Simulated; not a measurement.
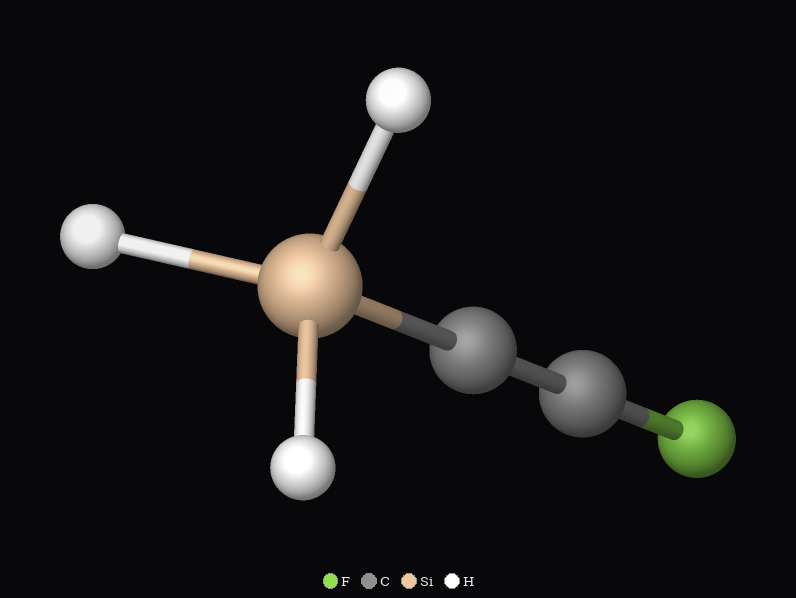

The computed structure is the end point of a PBE-D4/def2-SVP optimisation. No frequency run is at hand to confirm it as a minimum. Level of theory: RKS PBE-D4/def2-SVP.

What does the calculation give?

The species is C2H3FSi.
- dipole moment: 0.18 D
- dispersion correction: −10.8 kJ/mol

Cost: the run behind this (7 atoms in its input) needed 8 s on 2 threads of Arm Neoverse V1. The host was shared with other jobs. The program was a development build.
